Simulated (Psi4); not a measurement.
BN: single-point calculation

The run: single-point calculation of BN (boron nitride), multiplicity 3. Method and program: REMP2/def2-TZVPPD, UHF (Psi4 1.11).

The geometry comes from this level: GFN2-xTB.

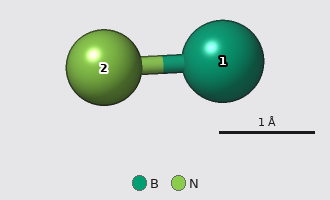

Fig. 1: The structure (ball-and-stick view, seen at a tilt; atoms are numbered from 1 in the order of the input).

Input file (input.dat):
```
memory 1600 mb

molecule {
  0 3
  B      0.00000000     0.00000000     0.00000000
  N      0.00000000     0.00000000     2.39698531
  units bohr
}

set basis def2-TZVPPD
set reference uhf
set scf_type pk
set freeze_core true
set cc_type conv
set d_convergence 0.001
set maxiter 80

E, wfn = energy('remp2', return_wfn=True)
```

Launched with:
```bash
psi4 -n 1 input.dat output.dat
```

What the program printed:
```
Psi4 1.11 release

   => Loading Basis Set <=

    Name: DEF2-TZVPPD
    Role: ORBITAL
    Keyword: BASIS

         ---------------------------------------------------------
                                   SCF
                              UHF Reference
                        1 Threads,   1525 MiB Core
         ---------------------------------------------------------

  ==> Geometry <==

    Molecular point group: c2v
    Full point group: C_inf_v

    Geometry (in Bohr), charge = 0, multiplicity = 3:

       Center              X                  Y                   Z               Mass
    ------------   -----------------  -----------------  -----------------  -----------------
         B            0.000000000000     0.000000000000    -1.341942011770    11.009305360000
         N            0.000000000000     0.000000000000     1.055043298230    14.003074004430

  Running in c2v symmetry.

  Rotational constants: A = ************  B =      1.69995  C =      1.69995 [cm^-1]
  Rotational constants: A = ************  B =  50963.10665  C =  50963.10665 [MHz]
  Nuclear repulsion =   14.601674801252747

  Charge       = 0
  Multiplicity = 3
  Electrons    = 12
  Nalpha       = 7
  Nbeta        = 5

  ==> Algorithm <==

  SCF Algorithm Type is PK.
  DIIS enabled.
  MOM disabled.
  Fractional occupation disabled.
  Guess Type is SAD.
  Energy threshold   = 1.00e-08
  Density threshold  = 1.00e-03
  Integral threshold = 1.00e-12

  ==> Primary Basis <==

  Basis Set: DEF2-TZVPPD
    Blend: DEF2-TZVPPD
    Number of shells: 26
    Number of basis functions: 74
    Number of Cartesian functions: 86
    Spherical Harmonics?: true
    Max angular momentum: 3

  ==> Integral Setup <==

  Using in-core PK algorithm.
   Calculation information:
      Number of atoms:                   2
      Number of AO shells:              26
      Number of primitives:             44
      Number of atomic orbitals:        86
      Number of basis functions:        74

      Integral cutoff                 1.00e-12
      Number of threads:                 1

  Performing in-core PK
  Using 7703400 doubles for integral storage.
  We computed 61424 shell quartets total.
  Whereas there are 61776 unique shell quartets.

  ==> DiskJK: Disk-Based J/K Matrices <==

    J tasked:                  Yes
    K tasked:                  Yes
    wK tasked:                  No
    Memory [MiB]:             1144
    Schwarz Cutoff:          1E-12

  Minimum eigenvalue in the overlap matrix is 8.9278824028E-05.
  Reciprocal condition number of the overlap matrix is 1.5234344386E-05.
    Using symmetric orthogonalization.

  ==> Pre-Iterations <==

  SCF Guess: Superposition of Atomic Densities via on-the-fly atomic UHF (no occupation information).

   -------------------------
    Irrep   Nso     Nmo
   -------------------------
     A1        34      34
     A2         8       8
     B1        16      16
     B2        16      16
   -------------------------
    Total      74      74
   -------------------------

  ==> Iterations <==

                        Total Energy        Delta E     RMS |[F,P]|

   @UHF iter SAD:   -77.94751969273206   -7.79475e+01   0.00000e+00
   @UHF iter   1:   -78.94858722780529   -1.00107e+00   8.64336e-03 DIIS/ADIIS
   @UHF iter   2:   -78.98841663647150   -3.98294e-02   5.94007e-03 DIIS/ADIIS
   @UHF iter   3:   -79.01666857032124   -2.82519e-02   6.99371e-04 DIIS/ADIIS
   @UHF iter   4:   -79.01792254892742   -1.25398e-03   2.47390e-04 DIIS/ADIIS
   @UHF iter   5:   -79.01826177785358   -3.39229e-04   1.61032e-04 DIIS/ADIIS
   @UHF iter   6:   -79.01847560075623   -2.13823e-04   1.11181e-04 DIIS/ADIIS
   @UHF iter   7:   -79.01861632971976   -1.40729e-04   7.16108e-05 DIIS
   @UHF iter   8:   -79.01869133172374   -7.50020e-05   3.39608e-05 DIIS
   @UHF iter   9:   -79.01870873112047   -1.73994e-05   5.59474e-06 DIIS
   @UHF iter  10:   -79.01870889580951   -1.64689e-07   1.86884e-06 DIIS
   @UHF iter  11:   -79.01870891233116   -1.65217e-08   9.13790e-07 DIIS
   @UHF iter  12:   -79.01870891693591   -4.60474e-09   4.33493e-07 DIIS
  Energy and wave function converged.

  ==> Post-Iterations <==

   @Spin Contamination Metric:   3.259753990E-02
   @S^2 Expected:                2.000000000E+00
   @S^2 Observed:                2.032597540E+00
   @S   Expected:                1.000000000E+00
   @S   Observed:                1.000000000E+00

    Orbital Energies [Eh]
    ---------------------

    Alpha Occupied:

       1A1   -15.593829     2A1    -7.690489     3A1    -1.155079
       4A1    -0.588729     1B1    -0.522687     5A1    -0.495438
       1B2    -0.447351

    Alpha Virtual:

       6A1     0.051531     2B1     0.075598     2B2     0.096253
       7A1     0.130361     1A2     0.174652     8A1     0.174699
       3B1     0.187397     3B2     0.195075     9A1     0.200489
       4B1     0.240432     4B2     0.255402    10A1     0.259721
      11A1     0.275222    12A1     0.473739     2A2     0.473882
      13A1     0.477345     5B1     0.499829     5B2     0.510855
      14A1     0.632031     3A2     0.653500    15A1     0.653682
       6B1     0.688666     6B2     0.714016    16A1     0.718049
       7B1     0.773199     7B2     0.799867    17A1     0.819088
      18A1     0.993777    19A1     1.096471     8B1     1.255012
       8B2     1.269138    20A1     1.456932     4A2     1.497880
      21A1     1.502374     9B1     1.601913     9B2     1.637875
      10B1     1.882203    10B2     1.882209    22A1     2.005265
       5A2     2.084682    23A1     2.085680     6A2     2.129756
      24A1     2.130403    11B1     2.189039    11B2     2.205836
      25A1     2.269684    12B1     2.481376    12B2     2.523944
      26A1     2.580226    13B1     2.814529    13B2     2.854240
      27A1     3.077151    28A1     3.554636    14B1     4.276938
      14B2     4.276948     7A2     4.603294    29A1     4.603526
      15B1     5.009417    15B2     5.057138    30A1     5.096000
       8A2     5.097071    16B1     5.347909    31A1     5.366842
      16B2     5.386882    32A1     5.730379    33A1    14.645310
      34A1    33.078740

    Beta Occupied:

       1A1   -15.577888     2A1    -7.658100     3A1    -1.043762
       4A1    -0.519019     1B2    -0.446635

    Beta Virtual:

       5A1    -0.010977     1B1     0.002155     6A1     0.082722
       2B2     0.122902     7A1     0.141780     2B1     0.150118
       1A2     0.180043     8A1     0.180084     3B2     0.200715
       9A1     0.204245     3B1     0.214438    10A1     0.276514
       4B2     0.295837    11A1     0.322286     4B1     0.334828
       2A2     0.489025    12A1     0.489261    13A1     0.514965
       5B2     0.526124     5B1     0.529471    14A1     0.651832
       3A2     0.687843    15A1     0.687863     6B2     0.719198
      16A1     0.729940     6B1     0.741311     7B2     0.821782
       7B1     0.843546    17A1     0.857907    18A1     1.065932
      19A1     1.132862     8B1     1.293117     8B2     1.298466
      20A1     1.496987     4A2     1.543136    21A1     1.544950
       9B2     1.650794     9B1     1.664988    10B2     1.915106
      10B1     1.915106    22A1     2.043237     5A2     2.134871
      23A1     2.135019    24A1     2.162521     6A2     2.162599
      11B1     2.254763    11B2     2.260779    25A1     2.321548
      12B2     2.529342    12B1     2.551148    26A1     2.596846
      13B2     2.864852    13B1     2.866614    27A1     3.112082
      28A1     3.583482    14B2     4.308083    14B1     4.308083
       7A2     4.632228    29A1     4.632240    15B2     5.063885
      15B1     5.068929     8A2     5.134349    30A1     5.134380
      16B1     5.382170    16B2     5.388770    31A1     5.392315
      32A1     5.747111    33A1    14.677914    34A1    33.088569

    Final Occupation by Irrep:
             A1    A2    B1    B2
    DOCC [     4,    0,    0,    1 ]
    SOCC [     1,    0,    1,    0 ]
    NA   [     5,    0,    1,    1 ]
    NB   [     4,    0,    0,    1 ]

  @UHF Final Energy:   -79.01870891693591

   => Energetics <=

    Nuclear Repulsion Energy =             14.6016748012527469
    One-Electron Energy =                -135.5017605523852922
    Two-Electron Energy =                  41.8813768341966579
    Total Energy =                        -79.0187089169358927

  UHF NO Occupations:
  HONO-2 :    1 B2 1.9855290
  HONO-1 :    1 B1 1.0000000
  HONO-0 :    5 A1 1.0000000
  LUNO+0 :    2 B2 0.0144710
  LUNO+1 :    6 A1 0.0015420
  LUNO+2 :    7 A1 0.0003905
  LUNO+3 :    8 A1 0.0000007

Computation Completed

Properties will be evaluated at   0.000000,   0.000000,   0.000000 [a0]

Properties computed using the SCF density matrix

 Multipole Moments:

 ------------------------------------------------------------------------------------
     Multipole            Electronic (a.u.)      Nuclear  (a.u.)        Total (a.u.)
 ------------------------------------------------------------------------------------

 L = 1.  Multiply by 2.5417464519 to convert [e a0] to [Debye]
 Dipole X            :          0.0000000            0.0000000            0.0000000
 Dipole Y            :          0.0000000            0.0000000            0.0000000
 Dipole Z            :         -1.7303470            0.6755930           -1.0547540
 Magnitude           :                                                    1.0547540

 ------------------------------------------------------------------------------------

	total time  =          1 seconds =       0.02 minutes
 MINTS: Wrapper to libmints.

   Calculation information:
      Number of threads:                 1
      Number of atoms:                   2
      Number of AO shells:              26
      Number of SO shells:              26
      Number of primitives:             44
      Number of atomic orbitals:        86
      Number of basis functions:        74

      Number of irreps:                  4
      Integral cutoff                 1.00e-12
      Number of functions per irrep: [  34    8   16   16 ]

 OEINTS: Overlap, kinetic, potential, dipole, and quadrupole integrals
         stored in file 35.

      Computing two-electron integrals...done
      Computed 766955 non-zero two-electron integrals.
        Stored in file 33.

  Module OCC Options:
  ----------------------------------------------------------------------------
  ACTIVE                        => (empty)
  BASIS_RELATIVISTIC            => (empty)
  BENCH                         => (empty)
  CACHELEVEL                    => (empty)
  CCL_ENERGY                    => (empty)
  CC_MAXITER                    => (empty)
  CC_TYPE                       => CONV            !
  CEPA_OS_SCALE                 => (empty)
  CEPA_SOS_SCALE                => (empty)
  CEPA_SS_SCALE                 => (empty)
  CEPA_TYPE                     => (empty)
  CI_TYPE                       => (empty)
  CUBEPROP_BASIS_FUNCTIONS      => (empty)
  CUBEPROP_FILEPATH             => (empty)
  CUBEPROP_ISOCONTOUR_THRESHOLD => (empty)
  CUBEPROP_ORBITALS             => (empty)
  CUBEPROP_TASKS                => (empty)
  CUBIC_BASIS_TOLERANCE         => (empty)
  CUBIC_BLOCK_MAX_POINTS        => (empty)
  CUBIC_GRID_OVERAGE            => (empty)
  CUBIC_GRID_SPACING            => (empty)
  CUTOFF                        => (empty)
  DDX                           => (empty)
  DEBUG                         => (empty)
  DERTYPE                       => (empty)
  DF_BASIS_CC                   => (empty)
  DIE_IF_NOT_CONVERGED          => (empty)
  DIIS_MAX_VECS                 => (empty)
  DIIS_MIN_VECS                 => (empty)
  DKH_ORDER                     => (empty)
  DOCC                          => (empty)
  DO_DIIS                       => (empty)
  DO_LEVEL_SHIFT                => (empty)
  DO_SCS                        => (empty)
  DO_SOS                        => (empty)
  E3_SCALE                      => (empty)
  EA_POLES                      => (empty)
  EKT_EA                        => (empty)
  EKT_IP                        => (empty)
  EP_EA_POLES                   => (empty)
  EP_IP_POLES                   => (empty)
  EP_MAXITER                    => (empty)
  EXTERNAL_POTENTIAL_SYMMETRY   => (empty)
  E_CONVERGENCE                 => 1e-06           !
  FREEZE_CORE                   => TRUE            !
  FREEZE_CORE_POLICY            => (empty)
  FROZEN_DOCC                   => (empty)
  FROZEN_UOCC                   => (empty)
  INTEGRAL_PACKAGE              => (empty)
  IP_POLES                      => (empty)
  LEVEL_SHIFT                   => (empty)
  LITERAL_CFOUR                 => (empty)
  LS_THC_BASIS_TOLERANCE        => (empty)
  LS_THC_DF                     => (empty)
  LS_THC_PRUNING_SCHEME         => (empty)
  LS_THC_RADIAL_POINTS          => (empty)
  LS_THC_SPHERICAL_POINTS       => (empty)
  LS_THC_S_EPSILON              => (empty)
  LS_THC_WEIGHTS_TOLERANCE      => (empty)
  MAT_NUM_COLUMN_PRINT          => (empty)
  MAX_MOGRAD_CONVERGENCE        => (empty)
  MAX_RADIAL_MOMENT             => (empty)
  MBIS_D_CONVERGENCE            => (empty)
  MBIS_MAXITER                  => (empty)
  MBIS_PRUNING_SCHEME           => (empty)
  MBIS_RADIAL_POINTS            => (empty)
  MBIS_SPHERICAL_POINTS         => (empty)
  MOGRAD_DAMPING                => (empty)
  MOLDEN_WITH_VIRTUAL           => (empty)
  MO_MAXITER                    => (empty)
  MO_READ                       => (empty)
  MO_STEP_MAX                   => (empty)
  MO_WRITE                      => (empty)
  MP2_OS_SCALE                  => (empty)
  MP2_SOS_SCALE                 => (empty)
  MP2_SOS_SCALE2                => (empty)
  MP2_SS_SCALE                  => (empty)
  MP2_TYPE                      => (empty)
  MP_TYPE                       => (empty)
  NAT_ORBS                      => (empty)
  NUM_FROZEN_DOCC               => (empty)
  NUM_FROZEN_UOCC               => (empty)
  NUM_GPUS                      => (empty)
  OCC_ORBS_PRINT                => (empty)
  OEPROP                        => (empty)
  OPT_METHOD                    => (empty)
  ORBITAL_OPTIMIZER_PACKAGE     => (empty)
  ORB_OPT                       => FALSE           !
  ORB_RESP_SOLVER               => (empty)
  ORTH_TYPE                     => (empty)
  OS_SCALE                      => (empty)
  PARENT_SYMMETRY               => (empty)
  PCG_BETA_TYPE                 => (empty)
  PCG_CONVERGENCE               => (empty)
  PCG_MAXITER                   => (empty)
  PCM                           => (empty)
  PE                            => (empty)
  PRINT                         => (empty)
  PRINT_NOONS                   => (empty)
  PROPERTIES                    => (empty)
  PROPERTIES_ORIGIN             => (empty)
  PUREAM                        => (empty)
  QC_MODULE                     => (empty)
  RAS1                          => (empty)
  RAS2                          => (empty)
  RAS3                          => (empty)
  RAS4                          => (empty)
  RELATIVISTIC                  => (empty)
  RELAXED                       => (empty)
  REMP_A                        => (empty)
  RESTRICTED_DOCC               => (empty)
  RESTRICTED_UOCC               => (empty)
  RMS_MOGRAD_CONVERGENCE        => (empty)
  R_CONVERGENCE                 => (empty)
  SCF_TYPE                      => PK              !
  SCREENING                     => (empty)
  SCS_TYPE                      => (empty)
  SOCC                          => (empty)
  SOS_TYPE                      => (empty)
  SPIN_SCALE_TYPE               => NONE            !
  SS_SCALE                      => (empty)
  SYMMETRIZE                    => (empty)
  TPDM_ABCD_TYPE                => (empty)
  WFN                           => (empty)
  WFN_TYPE                      => REMP            !
  WRITER_FILE_LABEL             => (empty)
  ZORA_BASIS_TOLERANCE          => (empty)
  ZORA_NR_DEBUG                 => (empty)
  ZORA_PRUNING_SCHEME           => (empty)
  ZORA_RADIAL_POINTS            => (empty)
  ZORA_SPHERICAL_POINTS         => (empty)

 ==============================================================================
 ==============================================================================
 ==============================================================================

                             REMP2

 ==============================================================================
 ==============================================================================
 ==============================================================================

	MO spaces per irreps...

	IRREP   FC   AOCC  BOCC  AVIR    BVIR  FV
	==========================================
	  A1     2     3     2    29     30     0
	  A2     0     0     0     8      8     0
	  B1     0     1     0    15     16     0
	  B2     0     1     1    15     15     0
	==========================================

	Computing MP2 energy using SCF MOs (Canonical MP2)...
	==============================================================================
	Nuclear Repulsion Energy (a.u.)    :    14.60167480125275
	SCF Energy (a.u.)                  :   -79.01870891693591
	REF Energy (a.u.)                  :   -79.01870891693591
	Alpha-Alpha Contribution (a.u.)    :    -0.04124454053052
	Alpha-Beta Contribution (a.u.)     :    -0.16016743422464
	Beta-Beta Contribution (a.u.)      :    -0.01456091867468
	Scaled_SS Correlation Energy (a.u.):    -0.01860181973507
	Scaled_OS Correlation Energy (a.u.):    -0.19220092106957
	SCS-MP2 Total Energy (a.u.)        :   -79.22951165774055
	SOS-MP2 Total Energy (a.u.)        :   -79.22692658142793
	SCSN-MP2 Total Energy (a.u.)       :   -79.11692652513706
	SCS-MP2-VDW Total Energy (a.u.)    :   -79.25162596234605
	SOS-PI-MP2 Total Energy (a.u.)     :   -79.24294332485040
	MP2 Correlation Energy (a.u.)      :    -0.21597289342984
	MP2 Total Energy (a.u.)            :   -79.23468181036574
	==============================================================================

	Using A=     0.15 as REMP mixing parameter

 ==============================================================================
 ================ Performing REMP iterations ... ==============================
 ==============================================================================

  Iter    E_corr           E_total            DE           T2 RMS
  ----   -------------    ---------------    ----------   ----------
   1     -0.2159728934    -79.2346818104      0.00e+00     1.25e-05
   2     -0.2271917687    -79.2459006856     -1.12e-02     1.91e-06
   3     -0.2311209177    -79.2498298346     -3.93e-03     8.12e-07
   4     -0.2326216748    -79.2513305917     -1.50e-03     3.25e-07
   5     -0.2330105507    -79.2517194677     -3.89e-04     1.43e-07
   6     -0.2331065515    -79.2518154684     -9.60e-05     5.22e-08
   7     -0.2331267596    -79.2518356765     -2.02e-05     1.86e-08
   8     -0.2331325039    -79.2518414208     -5.74e-06     6.15e-09
   9     -0.2331326129    -79.2518415298     -1.09e-07     2.28e-09

 ==============================================================================
 ======================== REMP ITERATIONS ARE CONVERGED =======================
 ==============================================================================

	==============================================================================
	================ REMP2 FINAL RESULTS ================================
	==============================================================================
	Nuclear Repulsion Energy (a.u.)    :    14.60167480125275
	SCF Energy (a.u.)                  :   -79.01870891693591
	REF Energy (a.u.)                  :   -79.01870891693591
	Alpha-Alpha Contribution (a.u.)    :    -0.04069638983923
	Alpha-Beta Contribution (a.u.)     :    -0.17920120814327
	Beta-Beta Contribution (a.u.)      :    -0.01323501490732
	REMP Correlation Energy (a.u.)     :    -0.23313261288983
	REMP Total Energy (a.u.)           :   -79.25184152982574
	==============================================================================

	total time  =          1 seconds =       0.02 minutes

    Psi4 run time: 0:00:01.74
```

Key numbers:

```csv
quantity,value
outcome,converged
total energy,−79.251842 hartree
SCF energy,−79.018709 hartree
MP2 energy,−79.234682 hartree
correlation energy,−0.233133 hartree
basis functions,74
⟨S²⟩,2.033
hardware,"1 thread of AMD EPYC (Zen 5), 16 GiB of memory available, shared host"
wall time,2.3 s
peak memory,0.27 GiB
```

Remarks:

Settings chosen away from the usual ones: d_convergence set to 0.001. These settings are looser than, or depart from, a standard set-up, so the numbers are not reference values for this system.
